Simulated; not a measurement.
# Simulated STM of Ta(110)-(2x2)-La surface alloy, part 3 of 3

Wanted: filled- and empty-state images of Ta(110)-(2x2)-La surface alloy.

Plane-wave DFT, PBE, built-in PAW (the session's first sound run).

So far, work function, upper face (eV): step 2 (relaxing the slab) 3.08; step 3 (band densities for the images) 3.08.

### Step 4. Another functional: hamiltonian.xc = "r2scan"

This step: plane-wave DFT, r2SCAN, built-in PAW; Tersoff-Hamann images, but for the change named below.

The geometry is kept and the functional is r2SCAN; other changes against the main runs: but for the change named below files and cutoff 420 → 500.

Input file input.yaml:

```yaml
crystal:
  lattice:
    - [5.7330881731, 0.0, 0.0]
    - [1.911029391, 5.4052073657, 0.0]
    - [0.0, 0.0, 24.9135703372]
  atoms:
    - { symbol: Ta, position: [0.0, 0.0, 0.3411795212] }
    - { symbol: Ta, position: [0.0, 0.5, 0.3411795212] }
    - { symbol: Ta, position: [0.5, 0.0, 0.3411795212] }
    - { symbol: Ta, position: [0.5, 0.5, 0.3411795212] }
    - { symbol: Ta, position: [0.25, 0.25, 0.435125247] }
    - { symbol: Ta, position: [0.25, 0.75, 0.435125247] }
    - { symbol: Ta, position: [0.75, 0.25, 0.435125247] }
    - { symbol: Ta, position: [0.75, 0.75, 0.435125247] }
    - { symbol: Ta, position: [-0.0007770097, -0.0007770097, 0.5276790723] }
    - { symbol: Ta, position: [0.0027867234, 0.4972132766, 0.5315970958] }
    - { symbol: Ta, position: [0.4972132766, 0.0027867234, 0.5315970958] }
    - { symbol: Ta, position: [0.5007770097, 0.5007770097, 0.5276790723] }
    - { symbol: Ta, position: [0.25, 0.25, 0.621477988] }
    - { symbol: Ta, position: [0.25, 0.75, 0.6150908396] }
    - { symbol: Ta, position: [0.75, 0.25, 0.6150908396] }
    - { symbol: La, position: [0.75, 0.75, 0.659393967] }
kpoints:
  mp_grid: { grid: [12, 12, 1] }
hamiltonian:
  xc: r2scan
scf:
  occupations: { method: fermi_dirac, width: 0.05 }
  convergence: { dr2_threshold: 1.0e-09 }
  n_extra_bands: 31
efield:
  axis: 3
  dipole_correction: true
  ramp_position: 0.97
  ramp_width: 0.06
output:
  band_densities: [{ e_range: [-0.7, 0] }, { e_range: [0, 0.7] }]
  write_potential: true
  write_density: true
  volumetric_format: npy
```

Run with:

```
$ dft run input.yaml --threads 4 --pin off --max-ram 12288MiB --backend cpu --events-out ev --progress --plain --runs-dir out
```

Numbers of over 12 decimals in the logs are rounded to 6 here.

The log of the run:

```text
[...]
Crystal: 16 atoms, lattice volume = 772.035 Å³
Basis set: ecut = 500 eV, 19599 PW (Γ), exchange–correlation on 180×180×768 points (64 copies of the dense FFT grid, shifted against one another)
Bands: 134, of which v1, the nominal top of the filled ones, is band 103 counted from 1 (102 counted from 0)
Symmetry: 4 space group operations
[...]
k-points: 43 of 144
[...]
SCF iter   1: F=—  HF=-155420.105114 eV  |F-HF|=—  |Δ(HF+E_count)|=         —  Δρ=7.50e-3  dr2=4.58e0  dr2_τ=2.74e-1  ethr=1.77e-3  p=0.261 e·Å  D=6.11e-2 V/Å  ΔV_dip=-1.52 eV  dr2_dipole=1.08e-1  V_vac-E_F(+/−)=3.56/5.08 eV  ⟨swp⟩=9.7  Hψ=27991  notcnv=0  defer=405
[...]
SCF iter  11: F=-155420.205607 eV  HF=-155420.205607 eV  |F-HF|=8.73e-11  |Δ(HF+E_count)|=  7.86e-10  Δρ=1.19e-7  dr2=4.05e-10  dr2_τ=9.40e-12  ethr=1.00e-12  p=0.310 e·Å  D=7.27e-2 V/Å  ΔV_dip=-1.81 eV  dr2_dipole=6.93e-11  V_vac-E_F(+/−)=3.10/4.92 eV  ⟨swp⟩=17.7  Hψ=24692  notcnv=0
SCF 1 converged in 11 iterations: F = -155420.205607 eV  dr2 = 4.05e-10
[...]
SCF converged after 11 iterations
Free energy (F): -155420.205607 eV
[...]
Internal energy: -155420.050692 eV  (E = F + TS)
E sigma→0 (E₀):  -155420.128150 eV
Entropy (-TS):   -0.154915 eV (-9.682 meV/atom)
Fermi energy:    4.726458 eV
Dipole field:    D = 0.072743 V/Å  (p = 0.310360 e·Å, saw-weighted, corrected)
Work function:   Φ+ = 3.1041 eV   Φ− = 4.9164 eV
[...]
--- Band table (eV; the first three rows and the last of 43) ---
  k-point 0: bands = [... 99 lower, 4.8024, 4.9540, 5.0266, 5.1497, 5.3520, 5.4656, 5.6740, 5.8286, ... 27 higher]
  k-point 1: bands = [... 99 lower, 4.8179, 4.8752, 4.9727, 5.1317, 5.3436, 5.3992, 5.5648, 5.7195, ... 27 higher]
  k-point 2: bands = [... 99 lower, 4.6670, 4.7585, 4.8861, 5.0409, 5.1711, 5.2298, 5.3681, 5.4770, ... 27 higher]
  k-point 42: bands = [... 99 lower, 4.5141, 4.6898, 4.8294, 4.9205, 4.9434, 5.0757, 5.0929, 5.1051, ... 27 higher]
--- Band densities, each state counted as filled ---
  window                                       electrons  max residual (eV)  cut levels
  e_range: [-0.7, 0]                           15.972222             4.1e-6           0
  e_range: [0, 0.7]                            11.097222             4.8e-4           0
```

The job ended after 3.5 min (4 threads of Intel Xeon Platinum 8488C (Sapphire Rapids), shared host; peak memory 8.2 GiB; 14 min of CPU time).

Numbers from this step:

```yaml
energy_at_zero_smearing: -155420.1281 eV
work_function_upper_face: 3.104 eV
work_function_lower_face: 4.916 eV
dipole_along_the_normal: 0.3104 e·Å
decay_constant_at_minus_0p7_v: 0.9975 Å⁻¹
decay_constant_at_plus_0p7_v: 0.9002 Å⁻¹
step_between_the_vacuum_levels: -1.812 eV
```

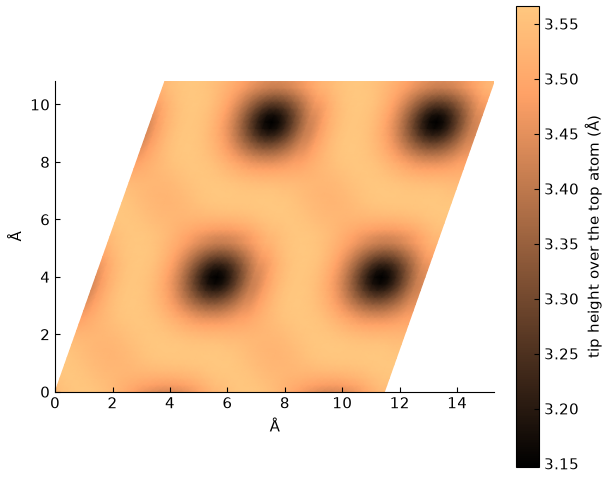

Tip height over the top atom over a1 and a2. Constant current at the density 8.465e-05 e/Å^3, sample bias -0.7 V. The cell is repeated, with its origin at the lower left corner.

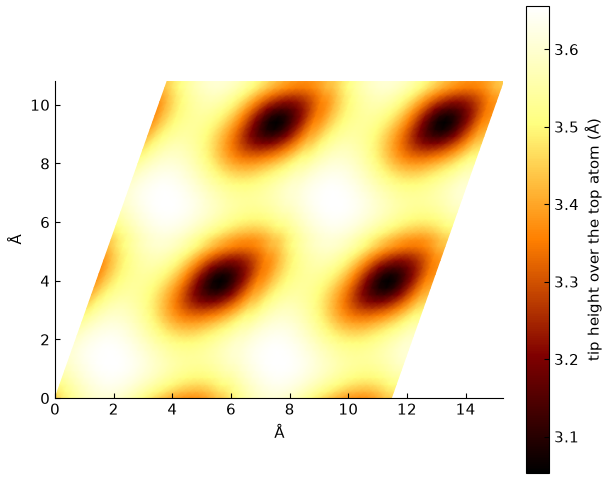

Tip height over the top atom over a1 and a2. Constant current at the density 1.294e-04 e/Å^3, sample bias +0.7 V. The cell is repeated, with its origin at the lower left corner.

The work function comes to 3.10 eV, +0.03 eV from the first level.

### Step 5. Another functional: hamiltonian.xc = "rpbe"

This step: plane-wave DFT, RPBE, built-in PAW; Tersoff-Hamann images, but for the change named below.

The geometry is kept and the functional is RPBE; other changes against the main runs: but for the change named below files.

input.yaml: that of step 4 with these lines changed.

```diff
@@ -25,3 +25,3 @@
 hamiltonian:
-  xc: r2scan
+  xc: rpbe
 scf:
```

The log of the run:

```text
[...]
Crystal: 16 atoms, lattice volume = 772.035 Å³
Basis set: ecut = 420 eV, 15131 PW (Γ)
Bands: 134, of which v1, the nominal top of the filled ones, is band 103 counted from 1 (102 counted from 0)
Symmetry: 4 space group operations
[...]
k-points: 43 of 144
[...]
SCF iter   1: F=—  HF=-155423.855699 eV  |F-HF|=—  |Δ(HF+E_count)|=         —  Δρ=4.88e-3  dr2=1.83e0  ethr=1.77e-3  p=0.261 e·Å  D=6.11e-2 V/Å  ΔV_dip=-1.52 eV  dr2_dipole=1.06e-2  V_vac-E_F(+/−)=3.33/4.85 eV  ⟨swp⟩=9.1  Hψ=27262  notcnv=0  defer=387
[...]
SCF iter  10: F=-155423.784613 eV  HF=-155423.784613 eV  |F-HF|=8.73e-11  |Δ(HF+E_count)|=   2.94e-9  Δρ=1.89e-7  dr2=5.77e-10  ethr=1.00e-12  p=0.295 e·Å  D=6.92e-2 V/Å  ΔV_dip=-1.72 eV  dr2_dipole=5.87e-11  V_vac-E_F(+/−)=2.97/4.69 eV  ⟨swp⟩=19.2  Hψ=26098  notcnv=0
SCF 1 converged in 10 iterations: F = -155423.784613 eV  dr2 = 5.77e-10
[...]
SCF converged after 10 iterations
Free energy (F): -155423.784613 eV
[...]
Internal energy: -155423.621754 eV  (E = F + TS)
E sigma→0 (E₀):  -155423.703184 eV
Entropy (-TS):   -0.162859 eV (-10.179 meV/atom)
Fermi energy:    4.922047 eV
Dipole field:    D = 0.069148 V/Å  (p = 0.295023 e·Å, saw-weighted, corrected)
Work function:   Φ+ = 2.9654 eV   Φ− = 4.6881 eV
[...]
--- Band table (eV; the first three rows and the last of 43) ---
  k-point 0: bands = [... 99 lower, 5.0241, 5.1726, 5.1977, 5.2914, 5.4754, 5.6950, 5.8892, 5.9916, ... 27 higher]
  k-point 1: bands = [... 99 lower, 5.0187, 5.0694, 5.1656, 5.2784, 5.4804, 5.6296, 5.7729, 5.9088, ... 27 higher]
  k-point 2: bands = [... 99 lower, 4.8633, 4.9539, 5.0774, 5.1939, 5.3751, 5.4617, 5.5751, 5.6677, ... 27 higher]
  k-point 42: bands = [... 99 lower, 4.6899, 4.8827, 4.9966, 5.0605, 5.0905, 5.2354, 5.2493, 5.2574, ... 27 higher]
--- Band densities, each state counted as filled ---
  window                                       electrons  max residual (eV)  cut levels
  e_range: [-0.7, 0]                           17.111111             4.7e-6           0
  e_range: [0, 0.7]                            11.847222             4.8e-4           0
```

Run time: 2 min. Hardware: 4 threads; peak memory 5.6 GiB.

Numbers from this step:

```yaml
energy_at_zero_smearing: -155423.7032 eV
work_function_upper_face: 2.965 eV
work_function_lower_face: 4.688 eV
dipole_along_the_normal: 0.2950 e·Å
decay_constant_at_minus_0p7_v: 0.9330 Å⁻¹
decay_constant_at_plus_0p7_v: 0.8319 Å⁻¹
step_between_the_vacuum_levels: -1.723 eV
```

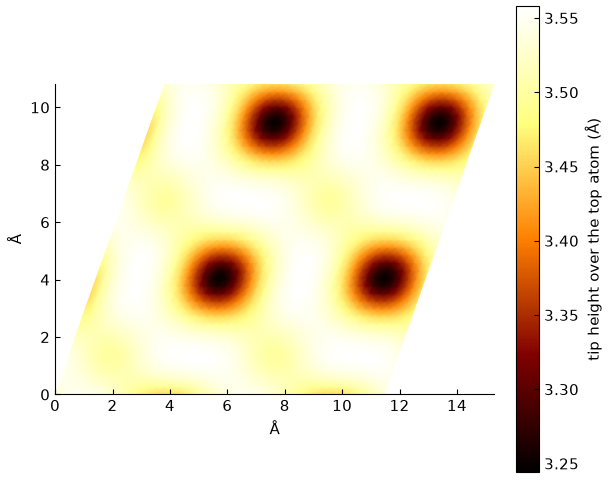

Tip height over the top atom over a1 and a2. Constant current at the density 1.014e-04 e/Å^3, sample bias -0.7 V. The cell is repeated, with its origin at the lower left corner.

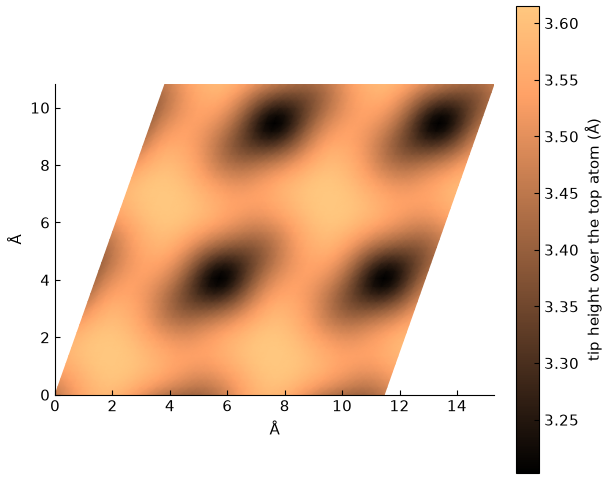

Tip height over the top atom over a1 and a2. Constant current at the density 1.935e-04 e/Å^3, sample bias +0.7 V. The cell is repeated, with its origin at the lower left corner.

The work function comes to 2.97 eV, -0.11 eV from the first level.

### Step 6. A changed input

This step: plane-wave DFT, PBE, built-in PAW; Tersoff-Hamann images.

A run with a changed input: it repeats the earlier run that gave the images with kpoints.mp_grid.grid from [12, 12, 1] to [3, 3, 1]; its output block differs too.

input.yaml: that of step 5 with these lines changed.

```diff
@@ -23,5 +23,5 @@
 kpoints:
-  mp_grid: { grid: [12, 12, 1] }
+  mp_grid: { grid: [3, 3, 1] }
 hamiltonian:
-  xc: rpbe
+  xc: pbe
 scf:
```

The log of the run:

```text
[...]
Crystal: 16 atoms, lattice volume = 772.035 Å³
Basis set: ecut = 420 eV, 15131 PW (Γ)
Bands: 134, of which v1, the nominal top of the filled ones, is band 103 counted from 1 (102 counted from 0)
Symmetry: 4 space group operations
[...]
k-points: 4 of 9
[...]
SCF iter   1: F=—  HF=-155225.311764 eV  |F-HF|=—  |Δ(HF+E_count)|=         —  Δρ=5.10e-3  dr2=1.95e0  ethr=1.77e-3  p=0.261 e·Å  D=6.11e-2 V/Å  ΔV_dip=-1.52 eV  dr2_dipole=2.72e-2  V_vac-E_F(+/−)=3.43/4.95 eV  ⟨swp⟩=9.5  Hψ=2655  notcnv=0  defer=30
[...]
SCF iter  11: F=-155225.234138 eV  HF=-155225.234138 eV  |F-HF|=5.24e-10  |Δ(HF+E_count)|=   5.76e-9  Δρ=2.20e-7  dr2=7.80e-10  ethr=1.00e-12  p=0.293 e·Å  D=6.87e-2 V/Å  ΔV_dip=-1.71 eV  dr2_dipole=6.11e-12  V_vac-E_F(+/−)=3.11/4.82 eV  ⟨swp⟩=26.2  Hψ=2734  notcnv=0
SCF 1 converged in 11 iterations: F = -155225.234138 eV  dr2 = 7.80e-10
[...]
SCF converged after 11 iterations
Free energy (F): -155225.234138 eV
[...]
Internal energy: -155225.048319 eV  (E = F + TS)
E sigma→0 (E₀):  -155225.141228 eV
Entropy (-TS):   -0.185819 eV (-11.614 meV/atom)
Fermi energy:    4.793602 eV
Dipole field:    D = 0.068704 V/Å  (p = 0.293127 e·Å, saw-weighted, corrected)
Work function:   Φ+ = 3.1055 eV   Φ− = 4.8171 eV
[...]
--- Band table (eV) ---
  k-point 0: bands = [... 99 lower, 4.9339, 5.0656, 5.0829, 5.1845, 5.3633, 5.6069, 5.8204, 5.8785, ... 27 higher]
  k-point 1: bands = [... 99 lower, 4.4643, 4.5635, 4.5888, 4.7359, 4.7575, 4.7865, 4.8424, 5.0777, ... 27 higher]
  k-point 2: bands = [... 99 lower, 4.6300, 4.8540, 4.9655, 4.9688, 5.0090, 5.0108, 5.1541, 5.2317, ... 27 higher]
  k-point 3: bands = [... 99 lower, 4.3231, 4.3695, 4.4794, 4.5140, 4.6031, 4.6294, 4.7082, 4.9124, ... 27 higher]
--- Band densities, each state counted as filled ---
  window                                       electrons  max residual (eV)  cut levels
  e_range: [-0.7, 0]                           18.222222             3.6e-6           0
  e_range: [0, 0.7]                            11.111111             9.6e-5           0
```

Elapsed: 14 s, on 4 threads; peak memory 2.1 GiB.

```tsv
quantity	this run	earlier run	difference
work function, upper face (eV)	3.105	3.075	0.030
work function, lower face (eV)	4.817	4.805	0.012
dipole along the normal (e·Å)	0.2931	0.2963	-0.0031
decay constant at -0.7 V (Å⁻¹)	0.9863	0.9668	0.019
corrugation at -0.7 V, setpoint from 3.5 Å (Å)	0.2744	0.3391	-0.065
decay constant at +0.7 V (Å⁻¹)	0.8847	0.8656	0.019
corrugation at +0.7 V, setpoint from 3.5 Å (Å)	0.5153	0.4050	0.11
```

What moves beyond 0.01 in its unit (for the dipole 0.5 % and 5e-5 e·Å, for corrugations under 0.1 Å a tenth of their size): corrugation at +0.7 V, setpoint from 3.5 Å (+0.11 Å), corrugation at -0.7 V, setpoint from 3.5 Å (-0.0648 Å), work function, upper face (+0.0304 eV), dipole along the normal (-0.00314 e·Å) and decay constant at -0.7 V (+0.0195 Å⁻¹), among others.

The change shows in the results, which are not taken further.

### Step 7. The same run with other settings: basis.xc_grid = 4

Another changed input: it repeats the earlier run that gave the images with basis.xc_grid to 4; its output block differs too.

input.yaml: that of step 6 with these lines changed.

```diff
@@ -23,3 +23,3 @@
 kpoints:
-  mp_grid: { grid: [3, 3, 1] }
+  mp_grid: { grid: [12, 12, 1] }
 hamiltonian:
@@ -40 +40,3 @@
   volumetric_format: npy
+basis:
+  xc_grid: 4
```

The log of the run:

```text
[...]
Crystal: 16 atoms, lattice volume = 772.035 Å³
Basis set: ecut = 420 eV, 15131 PW (Γ), exchange–correlation on 160×160×720 points (64 copies of the dense FFT grid, shifted against one another)
Bands: 134, of which v1, the nominal top of the filled ones, is band 103 counted from 1 (102 counted from 0)
Symmetry: 4 space group operations
[...]
k-points: 43 of 144
[...]
SCF iter   1: F=—  HF=-155225.446122 eV  |F-HF|=—  |Δ(HF+E_count)|=         —  Δρ=4.76e-3  dr2=1.70e0  ethr=1.77e-3  p=0.261 e·Å  D=6.11e-2 V/Å  ΔV_dip=-1.52 eV  dr2_dipole=1.20e-3  V_vac-E_F(+/−)=3.42/4.94 eV  ⟨swp⟩=9.1  Hψ=27176  notcnv=0  defer=385
[...]
SCF iter  10: F=-155225.371912 eV  HF=-155225.371912 eV  |F-HF|=3.78e-10  |Δ(HF+E_count)|=   6.20e-9  Δρ=1.47e-7  dr2=2.99e-10  ethr=1.00e-12  p=0.296 e·Å  D=6.95e-2 V/Å  ΔV_dip=-1.73 eV  dr2_dipole=1.24e-12  V_vac-E_F(+/−)=3.07/4.81 eV  ⟨swp⟩=18.9  Hψ=24805  notcnv=0
SCF 1 converged in 10 iterations: F = -155225.371912 eV  dr2 = 2.99e-10
[...]
SCF converged after 10 iterations
Free energy (F): -155225.371912 eV
[...]
Internal energy: -155225.209734 eV  (E = F + TS)
E sigma→0 (E₀):  -155225.290823 eV
Entropy (-TS):   -0.162178 eV (-10.136 meV/atom)
Fermi energy:    4.817453 eV
Dipole field:    D = 0.069453 V/Å  (p = 0.296322 e·Å, saw-weighted, corrected)
Work function:   Φ+ = 3.0747 eV   Φ− = 4.8051 eV
[...]
--- Band table (eV; the first three rows and the last of 43) ---
  k-point 0: bands = [... 99 lower, 4.9300, 5.0771, 5.0887, 5.1778, 5.3631, 5.6060, 5.8054, 5.8820, ... 27 higher]
  k-point 1: bands = [... 99 lower, 4.9194, 4.9640, 5.0640, 5.1667, 5.3702, 5.5396, 5.6852, 5.8103, ... 27 higher]
  k-point 2: bands = [... 99 lower, 4.7603, 4.8498, 4.9744, 5.0824, 5.2779, 5.3710, 5.4818, 5.5726, ... 27 higher]
  k-point 42: bands = [... 99 lower, 4.5777, 4.7755, 4.8861, 4.9493, 4.9806, 5.1254, 5.1413, 5.1492, ... 27 higher]
--- Band densities, each state counted as filled ---
  window                                       electrons  max residual (eV)  cut levels
  e_range: [-0.7, 0]                           16.861111             4.4e-6           0
  e_range: [0, 0.7]                            12.013889             4.3e-4           0
```

The job ended after 2.3 min (4 threads; peak memory 6.2 GiB).

Numbers from this step:

| Item | Value |
| --- | --- |
| energy at zero smearing | -155225.2908 eV |
| work function, upper face | 3.075 eV |
| work function, lower face | 4.805 eV |
| dipole along the normal | 0.2963 e·Å |
| decay constant at -0.7 V | 0.9667 Å⁻¹ |
| decay constant at +0.7 V | 0.8654 Å⁻¹ |
| step between the vacuum levels | -1.730 eV |

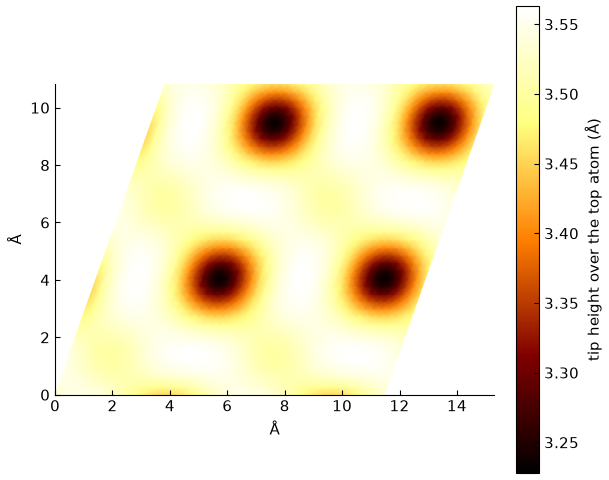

Tip height over the top atom over a1 and a2. Constant current at the density 9.171e-05 e/Å^3, sample bias -0.7 V. The cell is repeated, with its origin at the lower left corner.

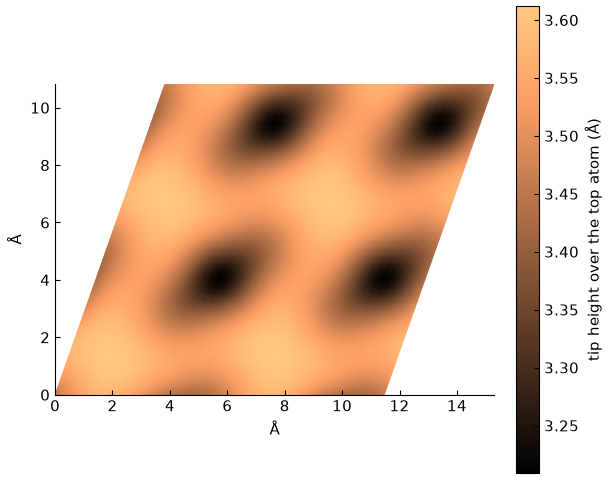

Tip height over the top atom over a1 and a2. Constant current at the density 1.796e-04 e/Å^3, sample bias +0.7 V. The cell is repeated, with its origin at the lower left corner.

```tsv
quantity	this run	earlier run	difference
work function, upper face (eV)	3.075	3.075	-2.7e-4
work function, lower face (eV)	4.805	4.805	7.5e-5
dipole along the normal (e·Å)	0.2963	0.2963	6.0e-5
decay constant at -0.7 V (Å⁻¹)	0.9667	0.9668	-1.3e-4
corrugation at -0.7 V, setpoint from 3.5 Å (Å)	0.3355	0.3391	-0.0036
decay constant at +0.7 V (Å⁻¹)	0.8654	0.8656	-2.0e-4
corrugation at +0.7 V, setpoint from 3.5 Å (Å)	0.4046	0.4050	-4.3e-4
```

Nothing in the table moves by 0.01 in its unit (for the dipole 0.5 % and 5e-5 e·Å).

### Step 8. What came out

```json
{"work function": "3.08 eV", "filled states, sample bias -0.2 V, setpoint the mean density at 3.5 Å": "corrugation 0.29 Å, highest over Ta", "filled states, sample bias -0.7 V, setpoint the mean density at 3.5 Å": "corrugation 0.34 Å, highest over Ta", "filled states, sample bias -1.5 V, setpoint the mean density at 3.5 Å": "corrugation 0.37 Å, highest over Ta", "empty states, sample bias +0.2 V, setpoint the mean density at 3.5 Å": "corrugation 0.23 Å, highest over Ta", "empty states, sample bias +0.7 V, setpoint the mean density at 3.5 Å": "corrugation 0.40 Å, highest over Ta", "empty states, sample bias +1.5 V, setpoint the mean density at 3.5 Å": "corrugation 0.11 Å, highest over Ta"}
```

In words: The bright spots lie over Ta in the filled states and over Ta in the empty states, with corrugations from 0.11 to 0.40 Å. Between 3 and 5 Å the density falls as exp(−2κz) with κ from 0.76 to 1.00 Å⁻¹, so the current drops by a factor of 4.6 to 7.4 per ångström. The Tersoff-Hamann model takes an s-wave tip and leaves out forces between tip and sample. The in-plane cell was held at the value typed in, not relaxed. Spin-orbit coupling is left out, which matters for the bands of elements this heavy.

[Logs are printed without paths, hosts, clocks, repeated set-up lines and the standing remarks that a program may print on its own settings, such as how far it seeks lower states.]

[Hosts, paths, dates, database ids (printed as entryN), source tags and the programs' standing remarks are cut or masked in the printed files.]
